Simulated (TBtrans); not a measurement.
# 21 atomic layers of InAs(001), As-terminated, between W(100) leads: one junction, two ways to compute it

The conductance of 21 atomic layers of InAs(001), As-terminated, between W(100) leads, counted for one cell of the surface net, at zero bias, for electrons of each energy, on one geometry (PBE, SIESTA), by DZP basis; SZP basis. SZ, SZP and DZP are atomic-orbital bases of growing size. To fit on one net, parts of the stack are strained in the plane by up to 2.7 %. Spin–orbit coupling is left out. Both spins are treated alike.

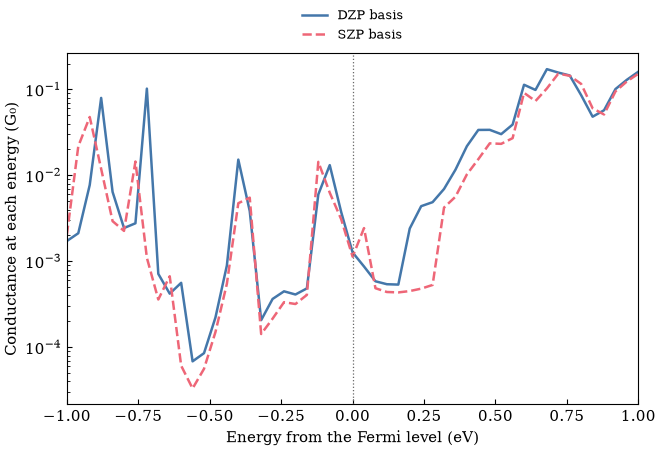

| run | conductance at the Fermi level (G₀ = 2e²/h) |
| --- | --- |
| DZP basis | 0.00127 |
| SZP basis | 0.00113 |

At the Fermi level the conductances lie within 13 % of each other. Elsewhere in the window they part by up to a factor of 93. Peaks and dips narrower than the step between energies can be missed or misdrawn. PBE makes the gap of a semiconductor too small, which as a rule lets too much through.

Measured cost of this study's runs, whether or not they are used above (TBtrans, transmission, PBE, In10As11W26, 47 atoms, k-mesh 6×6×2, transverse mesh 6×6), all on 4 MPI ranks of Arm Neoverse V1, shared host:

| basis | wall time |
| --- | --- |
| DZP | 1.8 min |
| SZP | 37 s |

Each time is that of one step. Some steps read the files of earlier runs, which need not all be listed here.
